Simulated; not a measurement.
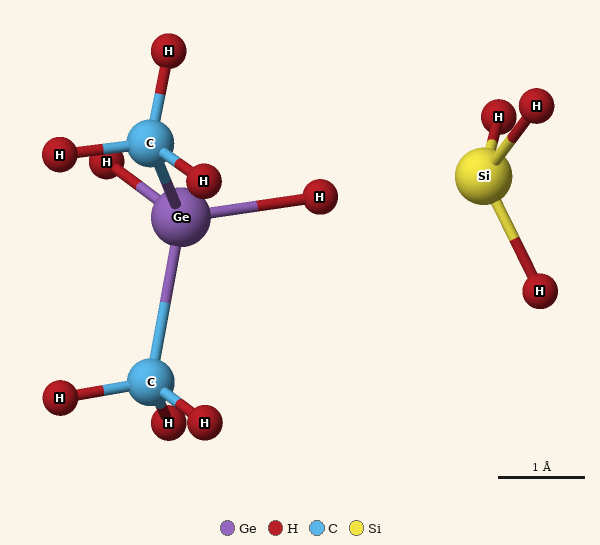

**Figure 1.** The structure as given in the input (ball-and-stick view, seen at a tilt). Sticks mark near contacts. Bond lengths as drawn: C–Ge 1.97 Å, C–H 1.11 Å, Ge–H 1.56 to 1.70 Å and H–Si 1.51 Å.

# Molecular dynamics of C2H11GeSi (part 1 of 5)

The run: molecular dynamics of C2H11GeSi, multiplicity 2. Method and program: UKS PBE/def2-SVP.

It belongs to a series of runs on one base structure; here: dynamics from the highest image of the converged band.

## Log
```
Engine: dft, aarch64-unknown-linux-gnu
Functional definition: PBE
  parameter kappa = 0.804
  parameter beta = 0.06672455060314922
  exchange = pbe_x(kappa = kappa, mu = beta*pi^2/3)
  correlation = pbe_c(beta = beta)
1501 factors; their error is unknown
mean field evaluation 1: about -66607.0928 eV, gradient 5.2e1 eV
mean field evaluation 2: about -66586.9510 eV, gradient 7.5e1 eV
mean field evaluation 4: about -66620.0076 eV, gradient 3.1e0 eV
mean field evaluation 8: about -66620.0626 eV, gradient 4.5e-2 eV
mean field evaluation 16: about -66619.9766 eV, gradient 1.8e-4 eV
mean field -66619.97662321 eV, -2448.2389842609 hartree, gradient 6.1e-5 eV, S^2 0.752724; 0 other end points of the search recorded, 0 dependent functions left out
the calculation of the forces begins
reference -66619.97666874 eV, -2448.2389859343 hartree; 35, 34 occupied and 98, 99 virtual orbitals, 1501 factors
md step     0: t =     0.00 fs  T =   300.0 K  F+E_penalty+E_count = -66619.97662321 eV  E_kin = 0.504114 eV  conserved = -66619.47250921 eV  (30 SCF iters)
these checks for a lower state are left out or cut short: starts, cluster_reference, orbital_swaps, neighbouring_geometries, increment
1501 factors; their error is unknown
mean field -66619.96628202 eV, -2448.2386042290 hartree, gradient 1.3e-5 eV, S^2 0.752706; 0 other end points of the search recorded, 0 dependent functions left out
the calculation of the forces begins
reference -66619.96632760 eV, -2448.2386059042 hartree; 35, 34 occupied and 98, 99 virtual orbitals, 1501 factors
md step     1: t =     0.50 fs  T =   294.0 K  F+E_penalty+E_count = -66619.96628202 eV  E_kin = 0.494001 eV  conserved = -66619.47228062 eV  (32 SCF iters)
[... from here on the SCF iterations and repeated set-up lines of each step are left out, up to the last step ...]
md step     2: t =     1.00 fs  T =   278.1 K  F+E_penalty+E_count = -66619.93919577 eV  E_kin = 0.467374 eV  conserved = -66619.47182151 eV  (32 SCF iters)
md step     3: t =     1.50 fs  T =   256.6 K  F+E_penalty+E_count = -66619.90238757 eV  E_kin = 0.431112 eV  conserved = -66619.47127557 eV  (32 SCF iters)
md step     4: t =     2.00 fs  T =   234.2 K  F+E_penalty+E_count = -66619.86436186 eV  E_kin = 0.393583 eV  conserved = -66619.47077919 eV  (32 SCF iters)
md step     5: t =     2.50 fs  T =   215.7 K  F+E_penalty+E_count = -66619.83292881 eV  E_kin = 0.362493 eV  conserved = -66619.47043593 eV  (32 SCF iters)
md step     6: t =     3.00 fs  T =   204.2 K  F+E_penalty+E_count = -66619.81352204 eV  E_kin = 0.343215 eV  conserved = -66619.47030744 eV  (32 SCF iters)
md step     7: t =     3.50 fs  T =   201.0 K  F+E_penalty+E_count = -66619.80818197 eV  E_kin = 0.337769 eV  conserved = -66619.47041268 eV  (32 SCF iters)
md step     8: t =     4.00 fs  T =   205.0 K  F+E_penalty+E_count = -66619.81524448 eV  E_kin = 0.344517 eV  conserved = -66619.47072782 eV  (32 SCF iters)
md step     9: t =     4.50 fs  T =   213.4 K  F+E_penalty+E_count = -66619.82974410 eV  E_kin = 0.358558 eV  conserved = -66619.47118575 eV  (33 SCF iters)
md step    10: t =     5.00 fs  T =   221.9 K  F+E_penalty+E_count = -66619.84453115 eV  E_kin = 0.372856 eV  conserved = -66619.47167561 eV  (33 SCF iters)
md step    11: t =     5.50 fs  T =   226.1 K  F+E_penalty+E_count = -66619.85205889 eV  E_kin = 0.380002 eV  conserved = -66619.47205708 eV  (32 SCF iters)
md step    12: t =     6.00 fs  T =   222.8 K  F+E_penalty+E_count = -66619.84661288 eV  E_kin = 0.374424 eV  conserved = -66619.47218888 eV  (32 SCF iters)
md step    13: t =     6.50 fs  T =   211.0 K  F+E_penalty+E_count = -66619.82648156 eV  E_kin = 0.354499 eV  conserved = -66619.47198279 eV  (32 SCF iters)
md step    14: t =     7.00 fs  T =   192.7 K  F+E_penalty+E_count = -66619.79524143 eV  E_kin = 0.323781 eV  conserved = -66619.47146057 eV  (32 SCF iters)
md step    15: t =     7.50 fs  T =   172.9 K  F+E_penalty+E_count = -66619.76128578 eV  E_kin = 0.290498 eV  conserved = -66619.47078759 eV  (32 SCF iters)
md step    16: t =     8.00 fs  T =   157.7 K  F+E_penalty+E_count = -66619.73519738 eV  E_kin = 0.264968 eV  conserved = -66619.47022901 eV  (32 SCF iters)
md step    17: t =     8.50 fs  T =   152.1 K  F+E_penalty+E_count = -66619.72566589 eV  E_kin = 0.255634 eV  conserved = -66619.47003213 eV  (26 SCF iters)
md step    18: t =     9.00 fs  T =   158.0 K  F+E_penalty+E_count = -66619.73573951 eV  E_kin = 0.265448 eV  conserved = -66619.47029200 eV  (26 SCF iters)
md step    19: t =     9.50 fs  T =   172.9 K  F+E_penalty+E_count = -66619.76139440 eV  E_kin = 0.290499 eV  conserved = -66619.47089548 eV  (32 SCF iters)
md step    20: t =    10.00 fs  T =   191.4 K  F+E_penalty+E_count = -66619.79324336 eV  E_kin = 0.321657 eV  conserved = -66619.47158643 eV  (33 SCF iters)
md step    21: t =    10.50 fs  T =   207.3 K  F+E_penalty+E_count = -66619.82042699 eV  E_kin = 0.348324 eV  conserved = -66619.47210262 eV  (33 SCF iters)
md step    22: t =    11.00 fs  T =   215.6 K  F+E_penalty+E_count = -66619.83465746 eV  E_kin = 0.362367 eV  conserved = -66619.47229001 eV  (32 SCF iters)
md step    23: t =    11.50 fs  T =   214.6 K  F+E_penalty+E_count = -66619.83267719 eV  E_kin = 0.360539 eV  conserved = -66619.47213793 eV  (32 SCF iters)
md step    24: t =    12.00 fs  T =   205.2 K  F+E_penalty+E_count = -66619.81654374 eV  E_kin = 0.344801 eV  conserved = -66619.47174315 eV  (32 SCF iters)
md step    25: t =    12.50 fs  T =   191.0 K  F+E_penalty+E_count = -66619.79221613 eV  E_kin = 0.320968 eV  conserved = -66619.47124790 eV  (33 SCF iters)
md step    26: t =    13.00 fs  T =   176.5 K  F+E_penalty+E_count = -66619.76735894 eV  E_kin = 0.296570 eV  conserved = -66619.47078926 eV  (33 SCF iters)
md step    27: t =    13.50 fs  T =   165.9 K  F+E_penalty+E_count = -66619.74916670 eV  E_kin = 0.278696 eV  conserved = -66619.47047080 eV  (33 SCF iters)
md step    28: t =    14.00 fs  T =   162.1 K  F+E_penalty+E_count = -66619.74267925 eV  E_kin = 0.272326 eV  conserved = -66619.47035318 eV  (27 SCF iters)
md step    29: t =    14.50 fs  T =   166.2 K  F+E_penalty+E_count = -66619.74976592 eV  E_kin = 0.279309 eV  conserved = -66619.47045680 eV  (32 SCF iters)
md step    30: t =    15.00 fs  T =   177.4 K  F+E_penalty+E_count = -66619.76878906 eV  E_kin = 0.298028 eV  conserved = -66619.47076086 eV  (32 SCF iters)
md step    31: t =    15.50 fs  T =   192.7 K  F+E_penalty+E_count = -66619.79493792 eV  E_kin = 0.323732 eV  conserved = -66619.47120636 eV  (33 SCF iters)
md step    32: t =    16.00 fs  T =   208.0 K  F+E_penalty+E_count = -66619.82121229 eV  E_kin = 0.349518 eV  conserved = -66619.47169421 eV  (32 SCF iters)
md step    33: t =    16.50 fs  T =   219.0 K  F+E_penalty+E_count = -66619.84003477 eV  E_kin = 0.367939 eV  conserved = -66619.47209545 eV  (32 SCF iters)
md step    34: t =    17.00 fs  T =   222.0 K  F+E_penalty+E_count = -66619.84532338 eV  E_kin = 0.373052 eV  conserved = -66619.47227184 eV  (32 SCF iters)
md step    35: t =    17.50 fs  T =   215.7 K  F+E_penalty+E_count = -66619.83462540 eV  E_kin = 0.362501 eV  conserved = -66619.47212487 eV  (32 SCF iters)
md step    36: t =    18.00 fs  T =   201.7 K  F+E_penalty+E_count = -66619.81057746 eV  E_kin = 0.338926 eV  conserved = -66619.47165144 eV  (32 SCF iters)
md step    37: t =    18.50 fs  T =   184.4 K  F+E_penalty+E_count = -66619.78083462 eV  E_kin = 0.309851 eV  conserved = -66619.47098374 eV  (33 SCF iters)
md step    38: t =    19.00 fs  T =   169.9 K  F+E_penalty+E_count = -66619.75593263 eV  E_kin = 0.285565 eV  conserved = -66619.47036749 eV  (33 SCF iters)
md step    39: t =    19.50 fs  T =   163.9 K  F+E_penalty+E_count = -66619.74548104 eV  E_kin = 0.275419 eV  conserved = -66619.47006190 eV  (31 SCF iters)
md step    40: t =    20.00 fs  T =   169.0 K  F+E_penalty+E_count = -66619.75421360 eV  E_kin = 0.284006 eV  conserved = -66619.47020742 eV  (26 SCF iters)
md step    41: t =    20.50 fs  T =   184.0 K  F+E_penalty+E_count = -66619.77987592 eV  E_kin = 0.309132 eV  conserved = -66619.47074441 eV  (32 SCF iters)
md step    42: t =    21.00 fs  T =   203.9 K  F+E_penalty+E_count = -66619.81412724 eV  E_kin = 0.342680 eV  conserved = -66619.47144737 eV  (32 SCF iters)
md step    43: t =    21.50 fs  T =   222.5 K  F+E_penalty+E_count = -66619.84595782 eV  E_kin = 0.373911 eV  conserved = -66619.47204699 eV  (32 SCF iters)
md step    44: t =    22.00 fs  T =   234.2 K  F+E_penalty+E_count = -66619.86582248 eV  E_kin = 0.393468 eV  conserved = -66619.47235429 eV  (32 SCF iters)
md step    45: t =    22.50 fs  T =   235.8 K  F+E_penalty+E_count = -66619.86862371 eV  E_kin = 0.396307 eV  conserved = -66619.47231648 eV  (32 SCF iters)
md step    46: t =    23.00 fs  T =   227.7 K  F+E_penalty+E_count = -66619.85464076 eV  E_kin = 0.382642 eV  conserved = -66619.47199828 eV  (32 SCF iters)
md step    47: t =    23.50 fs  T =   212.5 K  F+E_penalty+E_count = -66619.82861287 eV  E_kin = 0.357084 eV  conserved = -66619.47152857 eV  (32 SCF iters)
md step    48: t =    24.00 fs  T =   194.4 K  F+E_penalty+E_count = -66619.79777946 eV  E_kin = 0.326735 eV  conserved = -66619.47104475 eV  (32 SCF iters)
md step    49: t =    24.50 fs  T =   178.0 K  F+E_penalty+E_count = -66619.76971473 eV  E_kin = 0.299055 eV  conserved = -66619.47065979 eV  (33 SCF iters)
md step    50: t =    25.00 fs  T =   166.7 K  F+E_penalty+E_count = -66619.75050083 eV  E_kin = 0.280052 eV  conserved = -66619.47044900 eV  (33 SCF iters)
md step    51: t =    25.50 fs  T =   162.5 K  F+E_penalty+E_count = -66619.74348357 eV  E_kin = 0.273035 eV  conserved = -66619.47044875 eV  (32 SCF iters)
md step    52: t =    26.00 fs  T =   165.4 K  F+E_penalty+E_count = -66619.74866810 eV  E_kin = 0.278012 eV  conserved = -66619.47065604 eV  (33 SCF iters)
md step    53: t =    26.50 fs  T =   173.6 K  F+E_penalty+E_count = -66619.76276291 eV  E_kin = 0.291733 eV  conserved = -66619.47103025 eV  (33 SCF iters)
md step    54: t =    27.00 fs  T =   183.5 K  F+E_penalty+E_count = -66619.77987359 eV  E_kin = 0.308384 eV  conserved = -66619.47148909 eV  (33 SCF iters)
md step    55: t =    27.50 fs  T =   191.0 K  F+E_penalty+E_count = -66619.79285580 eV  E_kin = 0.320942 eV  conserved = -66619.47191347 eV  (32 SCF iters)
md step    56: t =    28.00 fs  T =   192.3 K  F+E_penalty+E_count = -66619.79522341 eV  E_kin = 0.323057 eV  conserved = -66619.47216639 eV  (32 SCF iters)
md step    57: t =    28.50 fs  T =   185.2 K  F+E_penalty+E_count = -66619.78328201 eV  E_kin = 0.311148 eV  conserved = -66619.47213380 eV  (32 SCF iters)
md step    58: t =    29.00 fs  T =   170.2 K  F+E_penalty+E_count = -66619.75784390 eV  E_kin = 0.286063 eV  conserved = -66619.47178061 eV  (32 SCF iters)
md step    59: t =    29.50 fs  T =   150.8 K  F+E_penalty+E_count = -66619.72467781 eV  E_kin = 0.253483 eV  conserved = -66619.47119493 eV  (32 SCF iters)
md step    60: t =    30.00 fs  T =   132.4 K  F+E_penalty+E_count = -66619.69305065 eV  E_kin = 0.222466 eV  conserved = -66619.47058484 eV  (33 SCF iters)
md step    61: t =    30.50 fs  T =   120.4 K  F+E_penalty+E_count = -66619.67248694 eV  E_kin = 0.202287 eV  conserved = -66619.47019985 eV  (33 SCF iters)
md step    62: t =    31.00 fs  T =   118.3 K  F+E_penalty+E_count = -66619.66896045 eV  E_kin = 0.198754 eV  conserved = -66619.47020651 eV  (32 SCF iters)
md step    63: t =    31.50 fs  T =   126.0 K  F+E_penalty+E_count = -66619.68236968 eV  E_kin = 0.211773 eV  conserved = -66619.47059627 eV  (33 SCF iters)
md step    64: t =    32.00 fs  T =   140.1 K  F+E_penalty+E_count = -66619.70665877 eV  E_kin = 0.235463 eV  conserved = -66619.47119549 eV  (33 SCF iters)
md step    65: t =    32.50 fs  T =   155.2 K  F+E_penalty+E_count = -66619.73247404 eV  E_kin = 0.260717 eV  conserved = -66619.47175656 eV  (32 SCF iters)
md step    66: t =    33.00 fs  T =   165.9 K  F+E_penalty+E_count = -66619.75091799 eV  E_kin = 0.278831 eV  conserved = -66619.47208659 eV  (32 SCF iters)
md step    67: t =    33.50 fs  T =   169.3 K  F+E_penalty+E_count = -66619.75657311 eV  E_kin = 0.284463 eV  conserved = -66619.47211052 eV  (32 SCF iters)
md step    68: t =    34.00 fs  T =   164.8 K  F+E_penalty+E_count = -66619.74875549 eV  E_kin = 0.276887 eV  conserved = -66619.47186859 eV  (32 SCF iters)
md step    69: t =    34.50 fs  T =   154.4 K  F+E_penalty+E_count = -66619.73099063 eV  E_kin = 0.259522 eV  conserved = -66619.47146883 eV  (33 SCF iters)
md step    70: t =    35.00 fs  T =   141.8 K  F+E_penalty+E_count = -66619.70938856 eV  E_kin = 0.238353 eV  conserved = -66619.47103599 eV  (33 SCF iters)
md step    71: t =    35.50 fs  T =   130.9 K  F+E_penalty+E_count = -66619.69069486 eV  E_kin = 0.220019 eV  conserved = -66619.47067617 eV  (33 SCF iters)
md step    72: t =    36.00 fs  T =   125.0 K  F+E_penalty+E_count = -66619.68056831 eV  E_kin = 0.210103 eV  conserved = -66619.47046566 eV  (27 SCF iters)
md step    73: t =    36.50 fs  T =   126.1 K  F+E_penalty+E_count = -66619.68233271 eV  E_kin = 0.211887 eV  conserved = -66619.47044577 eV  (27 SCF iters)
md step    74: t =    37.00 fs  T =   134.3 K  F+E_penalty+E_count = -66619.69629040 eV  E_kin = 0.225667 eV  conserved = -66619.47062315 eV  (33 SCF iters)
md step    75: t =    37.50 fs  T =   148.0 K  F+E_penalty+E_count = -66619.71961519 eV  E_kin = 0.248647 eV  conserved = -66619.47096807 eV  (33 SCF iters)
md step    76: t =    38.00 fs  T =   163.9 K  F+E_penalty+E_count = -66619.74685060 eV  E_kin = 0.275439 eV  conserved = -66619.47141197 eV  (32 SCF iters)
md step    77: t =    38.50 fs  T =   178.0 K  F+E_penalty+E_count = -66619.77103471 eV  E_kin = 0.299183 eV  conserved = -66619.47185176 eV  (32 SCF iters)
md step    78: t =    39.00 fs  T =   186.4 K  F+E_penalty+E_count = -66619.78538109 eV  E_kin = 0.313222 eV  conserved = -66619.47215913 eV  (31 SCF iters)
md step    79: t =    39.50 fs  T =   186.3 K  F+E_penalty+E_count = -66619.78527943 eV  E_kin = 0.313061 eV  conserved = -66619.47221798 eV  (32 SCF iters)
md step    80: t =    40.00 fs  T =   177.4 K  F+E_penalty+E_count = -66619.77007191 eV  E_kin = 0.298100 eV  conserved = -66619.47197142 eV  (32 SCF iters)
md step    81: t =    40.50 fs  T =   162.1 K  F+E_penalty+E_count = -66619.74386182 eV  E_kin = 0.272395 eV  conserved = -66619.47146644 eV  (32 SCF iters)
md step    82: t =    41.00 fs  T =   145.1 K  F+E_penalty+E_count = -66619.71468274 eV  E_kin = 0.243815 eV  conserved = -66619.47086814 eV  (32 SCF iters)
md step    83: t =    41.50 fs  T =   131.8 K  F+E_penalty+E_count = -66619.69190681 eV  E_kin = 0.221502 eV  conserved = -66619.47040457 eV  (33 SCF iters)
md step    84: t =    42.00 fs  T =   126.4 K  F+E_penalty+E_count = -66619.68273660 eV  E_kin = 0.212472 eV  conserved = -66619.47026479 eV  (33 SCF iters)
md step    85: t =    42.50 fs  T =   130.2 K  F+E_penalty+E_count = -66619.68934862 eV  E_kin = 0.218852 eV  conserved = -66619.47049700 eV  (32 SCF iters)
md step    86: t =    43.00 fs  T =   141.1 K  F+E_penalty+E_count = -66619.70815255 eV  E_kin = 0.237165 eV  conserved = -66619.47098719 eV  (32 SCF iters)
md step    87: t =    43.50 fs  T =   154.7 K  F+E_penalty+E_count = -66619.73150526 eV  E_kin = 0.259979 eV  conserved = -66619.47152644 eV  (32 SCF iters)
md step    88: t =    44.00 fs  T =   166.0 K  F+E_penalty+E_count = -66619.75089353 eV  E_kin = 0.278976 eV  conserved = -66619.47191712 eV  (32 SCF iters)
md step    89: t =    44.50 fs  T =   171.4 K  F+E_penalty+E_count = -66619.75999482 eV  E_kin = 0.287943 eV  conserved = -66619.47205184 eV  (32 SCF iters)
md step    90: t =    45.00 fs  T =   169.3 K  F+E_penalty+E_count = -66619.75641985 eV  E_kin = 0.284491 eV  conserved = -66619.47192878 eV  (31 SCF iters)
md step    91: t =    45.50 fs  T =   160.8 K  F+E_penalty+E_count = -66619.74184172 eV  E_kin = 0.270222 eV  conserved = -66619.47161946 eV  (32 SCF iters)
md step    92: t =    46.00 fs  T =   148.6 K  F+E_penalty+E_count = -66619.72093167 eV  E_kin = 0.249703 eV  conserved = -66619.47122892 eV  (32 SCF iters)
md step    93: t =    46.50 fs  T =   136.2 K  F+E_penalty+E_count = -66619.69973736 eV  E_kin = 0.228878 eV  conserved = -66619.47085917 eV  (32 SCF iters)
md step    94: t =    47.00 fs  T =   127.0 K  F+E_penalty+E_count = -66619.68404649 eV  E_kin = 0.213453 eV  conserved = -66619.47059348 eV  (32 SCF iters)
md step    95: t =    47.50 fs  T =   123.5 K  F+E_penalty+E_count = -66619.67803853 eV  E_kin = 0.207551 eV  conserved = -66619.47048775 eV  (26 SCF iters)
md step    96: t =    48.00 fs  T =   126.6 K  F+E_penalty+E_count = -66619.68337706 eV  E_kin = 0.212812 eV  conserved = -66619.47056550 eV  (26 SCF iters)
md step    97: t =    48.50 fs  T =   135.7 K  F+E_penalty+E_count = -66619.69882504 eV  E_kin = 0.228010 eV  conserved = -66619.47081545 eV  (32 SCF iters)
md step    98: t =    49.00 fs  T =   148.3 K  F+E_penalty+E_count = -66619.72044283 eV  E_kin = 0.249255 eV  conserved = -66619.47118763 eV  (32 SCF iters)
md step    99: t =    49.50 fs  T =   161.2 K  F+E_penalty+E_count = -66619.74241705 eV  E_kin = 0.270823 eV  conserved = -66619.47159391 eV  (32 SCF iters)
md step   100: t =    50.00 fs  T =   170.5 K  F+E_penalty+E_count = -66619.75848978 eV  E_kin = 0.286572 eV  conserved = -66619.47191796 eV  (32 SCF iters)
md step   101: t =    50.50 fs  T =   173.6 K  F+E_penalty+E_count = -66619.76379122 eV  E_kin = 0.291747 eV  conserved = -66619.47204396 eV  (32 SCF iters)
md step   102: t =    51.00 fs  T =   169.4 K  F+E_penalty+E_count = -66619.75661810 eV  E_kin = 0.284718 eV  conserved = -66619.47190051 eV  (32 SCF iters)
md step   103: t =    51.50 fs  T =   159.5 K  F+E_penalty+E_count = -66619.73947510 eV  E_kin = 0.267969 eV  conserved = -66619.47150630 eV  (32 SCF iters)
md step   104: t =    52.00 fs  T =   147.4 K  F+E_penalty+E_count = -66619.71870479 eV  E_kin = 0.247716 eV  conserved = -66619.47098881 eV  (32 SCF iters)
md step   105: t =    52.50 fs  T =   138.0 K  F+E_penalty+E_count = -66619.70247328 eV  E_kin = 0.231928 eV  conserved = -66619.47054562 eV  (32 SCF iters)
md step   106: t =    53.00 fs  T =   135.3 K  F+E_penalty+E_count = -66619.69771437 eV  E_kin = 0.227355 eV  conserved = -66619.47035890 eV  (32 SCF iters)
md step   107: t =    53.50 fs  T =   141.0 K  F+E_penalty+E_count = -66619.70736032 eV  E_kin = 0.236859 eV  conserved = -66619.47050093 eV  (26 SCF iters)
md step   108: t =    54.00 fs  T =   153.7 K  F+E_penalty+E_count = -66619.72923809 eV  E_kin = 0.258338 eV  conserved = -66619.47090040 eV  (33 SCF iters)
md step   109: t =    54.50 fs  T =   170.1 K  F+E_penalty+E_count = -66619.75713855 eV  E_kin = 0.285751 eV  conserved = -66619.47138715 eV  (32 SCF iters)
md step   110: t =    55.00 fs  T =   185.4 K  F+E_penalty+E_count = -66619.78339247 eV  E_kin = 0.311608 eV  conserved = -66619.47178416 eV  (32 SCF iters)
md step   111: t =    55.50 fs  T =   196.2 K  F+E_penalty+E_count = -66619.80161794 eV  E_kin = 0.329640 eV  conserved = -66619.47197791 eV  (32 SCF iters)
md step   112: t =    56.00 fs  T =   200.3 K  F+E_penalty+E_count = -66619.80853851 eV  E_kin = 0.336596 eV  conserved = -66619.47194216 eV  (32 SCF iters)
md step   113: t =    56.50 fs  T =   198.0 K  F+E_penalty+E_count = -66619.80447589 eV  E_kin = 0.332757 eV  conserved = -66619.47171934 eV  (32 SCF iters)
md step   114: t =    57.00 fs  T =   191.2 K  F+E_penalty+E_count = -66619.79274824 eV  E_kin = 0.321359 eV  conserved = -66619.47138882 eV  (32 SCF iters)
md step   115: t =    57.50 fs  T =   182.9 K  F+E_penalty+E_count = -66619.77844404 eV  E_kin = 0.307403 eV  conserved = -66619.47104100 eV  (32 SCF iters)
md step   116: t =    58.00 fs  T =   176.3 K  F+E_penalty+E_count = -66619.76699117 eV  E_kin = 0.296233 eV  conserved = -66619.47075859 eV  (32 SCF iters)
md step   117: t =    58.50 fs  T =   173.9 K  F+E_penalty+E_count = -66619.76281897 eV  E_kin = 0.292213 eV  conserved = -66619.47060637 eV  (32 SCF iters)
md step   118: t =    59.00 fs  T =   177.2 K  F+E_penalty+E_count = -66619.76830872 eV  E_kin = 0.297686 eV  conserved = -66619.47062252 eV  (31 SCF iters)
md step   119: t =    59.50 fs  T =   185.9 K  F+E_penalty+E_count = -66619.78318440 eV  E_kin = 0.312373 eV  conserved = -66619.47081125 eV  (32 SCF iters)
```

The PBE/def2-SVP dynamics run behind this (15 atoms in its input) took 14 min of wall time on 4 threads of Arm Neoverse N1, with a peak memory of 0.26 GiB. Launch command: `dft run input.yaml --threads 4 --pin off --max-ram 5120MiB --backend cpu --events-out ev --progress --plain --runs-dir out`. The host was shared with other jobs. The program was a development build.
